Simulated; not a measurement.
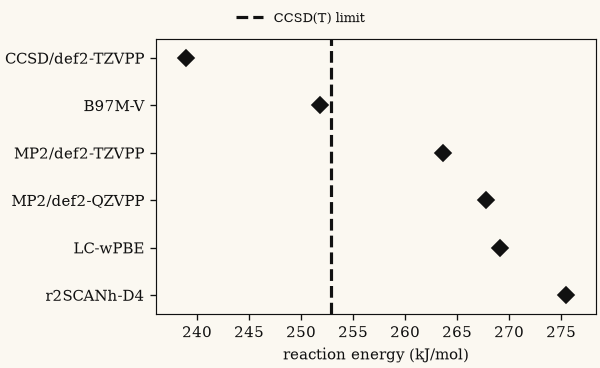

Electronic reaction energy of CH₇SbSi₂ ([SiH3][SiH]1[CH2][SbH]1) → CH₅SbSi ([CH2]1[SiH2][SbH]1) + SiH₂ ([SiH2]) [singlet] (SMILES in brackets) at several levels (functionals in def2-TZVPP unless a basis is named), isolated molecules at PBE0-D4 triple-zeta geometries, minima by their frequencies, no zero-point or thermal terms. The line is frozen-core CCSD(T) at the basis limit (MP2 extrapolated from triple and quadruple zeta, plus CCSD(T) less MP2 in a smaller set). No dispersion term is added to LC-wPBE. The distance of CCSD/def2-TZVPP, MP2/def2-TZVPP and MP2/def2-QZVPP to the limit includes basis error. Core potentials past Kr. The limit lies 7.1 kJ/mol from CCSD(T)/def2-TZVPP, so the line itself is uncertain by a part of that.

### What do zero-point energy and temperature add?

Zero-point change −15.0 kJ/mol; at 298.15 K and 1 bar the CCSD(T) limit plus thermal terms gives an enthalpy of reaction of 240.8 and a free energy of 197.6 kJ/mol (harmonic PBE0-D4 modes, ideal gas).

### Which level comes closest to the line (CCSD(T) limit), and which misses most?

Closest B97M-V (251.8 kJ/mol), against 252.9 kJ/mol; farthest r2SCANh-D4 (275.4 kJ/mol).

Note: outer-core shells are correlated without core-valence functions, which makes the correlated values less sure; spin-orbit coupling is left out, and with Sb it can shift these values.
